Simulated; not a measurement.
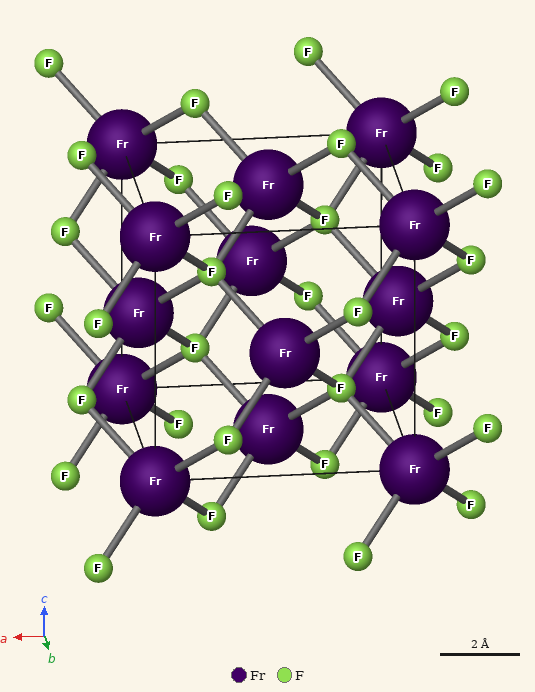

Reference structure: solid FrF (built on the zincblende type). The picture is a ball-and-stick view of the conventional cell (4 times the calculation's cell), seen from a free direction. Lengths and directions refer to the drawn axes.

Level of theory: DFT PBEsol, scalar-relativistic, plane waves, PAW. Settings: plane-wave cutoff 600 eV; k-point mesh 6 × 6 × 6; occupations gaussian; smearing width 0.05 eV; no spin polarisation.

Now this is done to it. All lengths are scaled by +0.7 % (volume +2.0 %), the atoms keeping their fractional coordinates. No relaxation follows.

Input file:
```yaml
crystal:
  lattice:
    - [0.0, 3.345565319, 3.345565319]
    - [3.345565319, 0.0, 3.345565319]
    - [3.345565319, 3.345565319, 0.0]
  atoms:
    - { symbol: Fr, position: [0.0, 0.0, 0.0] }
    - { symbol: F, position: [0.25, 0.25, 0.25] }
basis:
  ecutwfc: 600
  ecutrho_ratio: 5
kpoints:
  mp_grid: { grid: [6, 6, 6] }
hamiltonian:
  xc: pbesol
scf:
  occupations: { method: gaussian, width: 0.05 }
output:
  forces: true
  stress: true
  eigenvalues: true
```

Command:
```bash
dft run input.yaml --threads 4 --pin off --max-ram 4096MiB --backend cpu --events-out ev --progress --plain --runs-dir out
```

> What does the calculation give for the changed structure?

Among the bonded contacts that change: F–Fr 2.878 → 2.897 Å. The space group stays F-43m (No. 216). The energy changes by less than 1 meV per atom. Pressure: 0.0 GPa before, −0.3 GPa after. All forces vanish by symmetry. The gap on the k-mesh goes from 4.06 to 4.04 eV.

Run times: of two timed runs behind this (PBEsol single point; inputs of 2 atoms), the shorter needed 1.7 s of wall time and the longer 1.8 s, on 4 threads of Arm Neoverse V1. The hosts were shared, so the times are rough. The program was a development build.
